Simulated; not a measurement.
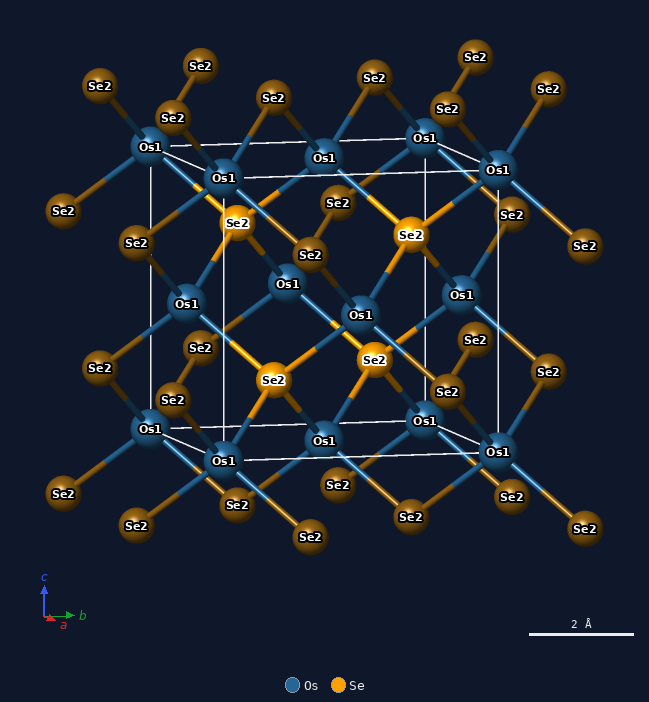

The input geometry (ball-and-stick view of the cell 4 times as large as that of the calculation, set on its symmetry axes, seen slightly off an axis; neighbours outside the cell are drawn fainter; atoms are numbered from 1 in the order of the input). An atom can appear more than once, as a periodic image.

Single-point calculation, with input and output: OsSe

System: OsSe (F-43m, 2 atoms in the cell).
Method: DFT, PBE, plane waves, PAW, Ueff = 8 eV on Os d, no spin polarisation.

The structure was built on a prototype by a generator; it need not be a known phase. Figures and captions count atoms from 1; the log counts them from 0 in places.

Output:
```
Os: projections on atomic orbitals take those of the free atom [Kr 4d10 4f14] 5s2 5p6 5d6 6s2, of charge +0.00 (hamiltonian.pseudopotentials.projection_atoms); the dataset's partial waves leave at most 7.8e-5 of an orbital's norm unspanned inside its sphere
Se: projections on atomic orbitals take those of the free atom [Ar] 3d10 4s2 4p4, of charge +0.00 (hamiltonian.pseudopotentials.projection_atoms); the dataset's partial waves leave at most 2.3e-6 of an orbital's norm unspanned inside its sphere
Engine: dft, x86_64-unknown-linux-gnu
Pseudopotentials: kind: paw
Pseudopotential: Os, paw, valence charge 16, recommended cutoff 420 eV (normal), Os.paw
Pseudopotential: Se, paw, valence charge 16, recommended cutoff 420 eV (normal), Se.paw
Functional definition: PBE
  parameter kappa = 0.804
  parameter beta = 0.06672455060314922
  exchange = pbe_x(kappa = kappa, mu = beta*pi^2/3)
  correlation = pbe_c(beta = beta)
Crystal: 2 atoms, lattice volume = 41.805 Å³
Basis set: ecut = 420 eV, 869 PW (Γ), exchange–correlation on 54×54×54 points (8 copies of the dense FFT grid, shifted against one another)
Bands: 20, of which v1, the nominal top of the filled ones, is band 16 counted from 1 (15 counted from 0)
Symmetry: 24 space group operations
Space group: F-43m (ITA 216), of the structure as read, at distance tolerance 3.5e-5 Å
k-points: 47 of 1000 (time reversal used)
Non-local potential: Os, projectors of the file, l = 0: 3, l = 1: 2, l = 2: 2, l = 3: 1
Non-local potential: Se, projectors of the file, l = 0: 2, l = 1: 2, l = 2: 3, l = 3: 1
PAW form: soft (Blöchl's): semilocal exchange-correlation on the pseudo side does not see the compensation charge
PAW one-centre angular grid: Os, 590 points (default); XC on 64 Gauss nodes
PAW one-centre angular grid: Se, 590 points (default); XC on 64 Gauss nodes
Initial density: superposition of atomic densities (chi_scale 0.1, normalization cell, long waves kept (reshape's long-wave potential 0.00 eV rms))
Initial wavefunctions: pseudopotential atomic-orbital guess
Functional: x = pbe(κ = 0.804, μ = 0.2195149727645171), c = pbe(β = 0.06672455060314922)
SCF iter   1: F=—  HF=-16844.990601 eV  |F-HF|=—  |Δ(HF+E_count)|=         —  Δρ=9.04e-2  dr2=5.74e0  ethr=3.10e-3  ⟨swp⟩=5.3  Hψ=4137  notcnv=0
preconditioner: auto → Kerker (q_TF=auto, 2.609 Å⁻¹)  [metal: Δε(μ)=0.024 eV  Ē_g=9.180 eV  σ=0.050 eV  W_gap=0.26  n_scr=14 (ndim 8)  ℏωp=21.5 eV  f_vac=0.003  D(μ)=2.94/eV (n_scr^D=26)]
SCF iter   2: F=—  HF=-16844.966031 eV  |F-HF|=—  |Δ(HF+E_count)|=   2.46e-2  Δρ=4.06e-2  dr2=9.27e-1  ethr=3.10e-3  ⟨swp⟩=2.4  Hψ=1793  notcnv=0  defer=13
SCF iter   3: F=—  HF=-16845.127636 eV  |F-HF|=—  |Δ(HF+E_count)|=   1.62e-1  Δρ=1.76e-2  dr2=6.65e-2  ethr=2.90e-3  ⟨swp⟩=2.1  Hψ=1314  notcnv=0  defer=13
SCF iter   4: F=—  HF=-16845.221438 eV  |F-HF|=—  |Δ(HF+E_count)|=   9.38e-2  Δρ=8.88e-3  dr2=3.73e-2  ethr=2.08e-4  ⟨swp⟩=2.0  Hψ=2200  notcnv=0  defer=13
SCF iter   5: F=—  HF=-16845.215652 eV  |F-HF|=—  |Δ(HF+E_count)|=   5.79e-3  Δρ=2.20e-3  dr2=2.43e-3  ethr=1.17e-4  ⟨swp⟩=2.1  Hψ=1810  notcnv=0  defer=13
SCF iter   6: F=—  HF=-16845.216101 eV  |F-HF|=—  |Δ(HF+E_count)|=   4.49e-4  Δρ=1.03e-3  dr2=7.41e-4  ethr=7.61e-6  ⟨swp⟩=2.1  Hψ=1917  notcnv=0  defer=13
SCF iter   7: F=—  HF=-16845.216225 eV  |F-HF|=—  |Δ(HF+E_count)|=   1.24e-4  Δρ=3.28e-4  dr2=6.97e-5  ethr=2.31e-6  ⟨swp⟩=2.0  Hψ=1206  notcnv=0  defer=13
SCF iter   8: F=—  HF=-16845.216295 eV  |F-HF|=—  |Δ(HF+E_count)|=   7.01e-5  Δρ=7.50e-5  dr2=3.50e-6  ethr=2.18e-7  ⟨swp⟩=2.0  Hψ=1245  notcnv=0  defer=13
SCF iter   9: F=—  HF=-16845.216300 eV  |F-HF|=—  |Δ(HF+E_count)|=   4.60e-6  Δρ=1.76e-5  dr2=2.35e-7  ethr=1.09e-8  ⟨swp⟩=2.0  Hψ=1236  notcnv=0  defer=13
SCF iter  10: F=-16845.216300 eV  HF=-16845.216300 eV  |F-HF|=1.02e-8  |Δ(HF+E_count)|=   9.37e-8  Δρ=6.12e-6  dr2=2.40e-8  ethr=3.13e-10  ⟨swp⟩=10.1  Hψ=6261  notcnv=0
SCF 1 converged in 10 iterations: F = -16845.216300 eV  dr2 = 2.40e-8
  greatest PAW one-centre occupation: 1.000 electrons in one spin orbital (limit 2), on the Se atom at site 1 (counted from 0), in its partial waves of l = 2
```

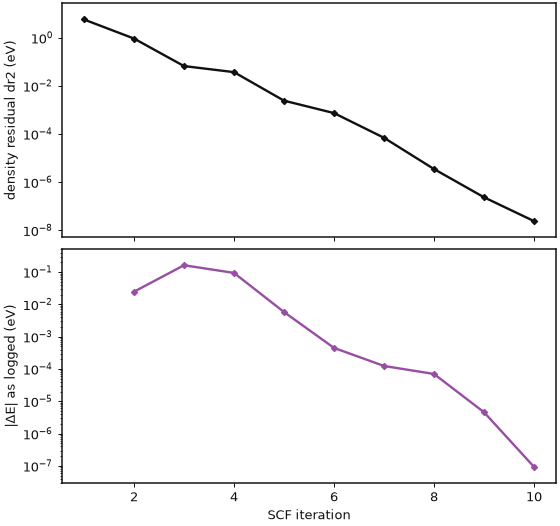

Convergence of the self-consistent field: density residual dr2 and size of the energy change against the SCF iteration. The residual falls at every step.

```
SCF converged after 10 iterations
Free energy (F): -16845.216300 eV
Harris-Foulkes:  -16845.216300 eV  (|F-HF|=1.02e-8)
Internal energy: -16845.214278 eV  (E = F + TS)
E sigma→0 (E₀):  -16845.215289 eV
Entropy (-TS):   -0.002022 eV (-1.011 meV/atom)
Fermi energy:    13.336543 eV
--- Per-component energies (eV) ---
  E_band       = -583.419136
  E_kinetic    = 688.541615
  E_local      = -3806.000962  (includes V_loc(G=0)·N_el)
  E_nonlocal   = -593.834164
  E_hartree    = 1761.426461
  E_xc         = -370.566372
  E_vxc        = -381.793146  (∫ρ·V_xc dr)
  E_hubbard    = 6.636902  (on-site DFT+U / exact-exchange correction)
  E_vhub       = -16.277388  (the Hubbard potential's part of the band-sum identity)
  E_paw        = -10927.064425  (= ΣΔE_a)
  E_vpaw       = 3.090631  (= ΣTr[D̂ρ^β])
  E_aug_tail   = -0.000695  (compensation charges beyond the density's cutoff)
  E_ewald      = -3604.352640
  E_smearing   = -0.002022  (= −TS)
  E_closure    = -0.000000  (closes the sum)
  Σ components = -16845.216300   (vs F -16845.216300, Δ=0.00e0)
--- Forces (eV/Å), atoms counted from 1 ---
  atom   1  Os    -0.00000000     0.00000000    -0.00000000
  atom   2  Se    -0.00000000     0.00000000    -0.00000000
  max |Σ_I F_I| component: 5.41e-16 eV/Å
--- Stress (GPa, compression-positive) ---
        0.871316       0.000000       0.000000
       -0.000000       0.871316      -0.000000
        0.000000      -0.000000       0.871316
  P = ⅓ Tr σ = 0.8713 GPa (8.713 kbar)
--- Band table (eV; the first three rows and the last of 47) ---
  k-point 0: bands = ["-71.3347", "-35.9612", "-35.9612", "-35.9612", "-35.9451", "-35.9451", "-30.9155", "-30.9155", "-30.9155", "-2.1427", "7.5179", "7.5179", "7.5179", "8.8212", "8.8212", "14.5143", "17.3850", "17.3850", "17.3850", "20.8547"]
  k-point 1: bands = ["-71.3346", "-35.9610", "-35.9610", "-35.9605", "-35.9451", "-35.9451", "-30.9189", "-30.9161", "-30.9161", "-2.0713", "7.3964", "7.5344", "7.5344", "8.8434", "8.8434", "14.8035", "16.8884", "17.2306", "17.2306", "20.4451"]
  k-point 2: bands = ["-71.3345", "-35.9607", "-35.9607", "-35.9588", "-35.9449", "-35.9449", "-30.9280", "-30.9176", "-30.9176", "-1.8806", "7.1484", "7.5300", "7.5300", "8.9834", "8.9834", "14.8862", "16.2494", "16.7398", "16.7398", "20.0191"]
  k-point 46: bands = ["-71.3341", "-35.9586", "-35.9579", "-35.9536", "-35.9446", "-35.9439", "-30.9481", "-30.9335", "-30.9301", "-1.0881", "6.1100", "7.3069", "8.9451", "9.8714", "10.4315", "10.6768", "13.2128", "13.7662", "20.5199", "20.6579"]
Occupation matrices written to [file]
```

File rho_z.tsv:
```
# z_ang	rho[e/angstrom^3]
# format = dft-planar-average/11
# lattice	0.000000000	2.754642151	2.754642151
# lattice	2.754642151	0.000000000	2.754642151
# lattice	2.754642151	2.754642151	0.000000000
# sites	2
# site	76	0.000000000	0.000000000	0.000000000
# site	34	1.377321075	1.377321075	1.377321075
0.000000	1.132899e0
0.144283	1.172816e0
0.288567	1.208162e0
0.432850	1.263629e0
0.577134	1.379532e0
0.721417	1.561837e0
0.865701	1.712380e0
1.009984	1.674801e0
1.154267	1.398123e0
1.298551	1.002804e0
1.442834	6.528126e-1
1.587118	4.204495e-1
1.731401	2.894964e-1
1.875684	2.205525e-1
2.019968	1.836102e-1
2.164251	1.617845e-1
2.308535	1.495429e-1
2.452818	1.477348e-1
2.597102	1.585365e-1
2.741385	1.860438e-1
2.885668	2.402646e-1
3.029952	3.356898e-1
3.174235	4.789401e-1
3.318519	6.552984e-1
3.462802	8.315968e-1
3.607085	9.753043e-1
3.751369	1.072870e0
```

File v_z.tsv:
```
# z_ang	v_es[eV]	v_tot[eV]
# format = dft-planar-average/11
# xc	pbe
# density_cutoff_ev	1680
# datasets	Os=:simpson_from_first_knot:soft	Se=:simpson_from_first_knot:soft
# lattice	0.000000000	2.754642151	2.754642151
# lattice	2.754642151	0.000000000	2.754642151
# lattice	2.754642151	2.754642151	0.000000000
# sites	2
# site	76	0.000000000	0.000000000	0.000000000
# site	34	1.377321075	1.377321075	1.377321075
0.000000	1.281662e0	-1.228047e1
0.144283	5.117166e-1	-1.337193e1
0.288567	4.837612e-1	-1.358099e1
0.432850	1.122429e0	-1.297383e1
0.577134	2.226363e0	-1.172685e1
0.721417	3.612256e0	-1.000844e1
0.865701	5.123184e0	-8.007857e0
1.009984	6.591580e0	-5.932584e0
1.154267	7.856184e0	-3.982049e0
1.298551	8.839850e0	-2.273169e0
1.442834	9.634955e0	-7.435269e-1
1.587118	1.043196e1	7.510613e-1
1.731401	1.137764e1	2.313014e0
1.875684	1.253738e1	3.988406e0
2.019968	1.377437e1	5.623944e0
2.164251	1.476238e1	6.873692e0
2.308535	1.526641e1	7.487689e0
2.452818	1.532518e1	7.535802e0
2.597102	1.498986e1	7.099533e0
2.741385	1.417600e1	6.012926e0
2.885668	1.286660e1	4.184169e0
3.029952	1.119621e1	1.802665e0
3.174235	9.357633e0	-8.557533e-1
3.318519	7.513713e0	-3.548574e0
3.462802	5.765196e0	-6.086108e0
3.607085	4.140912e0	-8.397218e0
3.751369	2.601133e0	-1.051016e1
```

The run was set up as follows.

Input file:
```yaml
crystal:
  lattice:
    - [0.0, 2.7546421506, 2.7546421506]
    - [2.7546421506, 0.0, 2.7546421506]
    - [2.7546421506, 2.7546421506, 0.0]
  atoms:
    - { symbol: Os, position: [0.0, 0.0, 0.0] }
    - { symbol: Se, position: [0.25, 0.25, 0.25] }
basis:
  ecutwfc: 420
  ecutrho_ratio: 4
kpoints:
  mp_grid: { grid: [10, 10, 10] }
hamiltonian:
  xc: pbe
  hubbard: { sites: [{ species: Os, l: d, u_eff: 8.0 }], double_counting: fll }
scf:
  occupations: { method: gaussian, width: 0.05 }
output:
  forces: true
  stress: true
  write_density: true
  write_potential: true
  elf: true
  volumetric_format: npy
```

Command:
```bash
dft run input.yaml --threads 2 --pin off --max-ram 2662MiB --backend cpu --events-out ev --progress --plain --runs-dir out
```

Summary:

| quantity | value |
| --- | --- |
| outcome | converged |
| space group (tolerance 0.01 Å) | F-43m (216) |
| electrons treated | 32 |
| free energy | −16845.2163 eV |
| Fermi energy | 13.337 eV |
| pressure | 0.87 GPa |
| largest force (length of the vector) | under 0.001 eV/Å |
| hardware | 2 threads of AMD EPYC (Zen 5), 64 GiB of memory available, shared host |
| wall time | 1.7 s (CPU time 3.2 s) |
| peak memory | 0.4 GiB |

Remarks:

Settings chosen away from the usual ones: magnetization = null, hamiltonian.hubbard = {"sites": [{"species": "Os", "l": "d", "u_eff": 8.0}], "double_counting": "fll"}. These settings are looser than, or depart from, a standard set-up, so the numbers are not reference values for this system. Spin–orbit coupling is left out, which matters for Os.
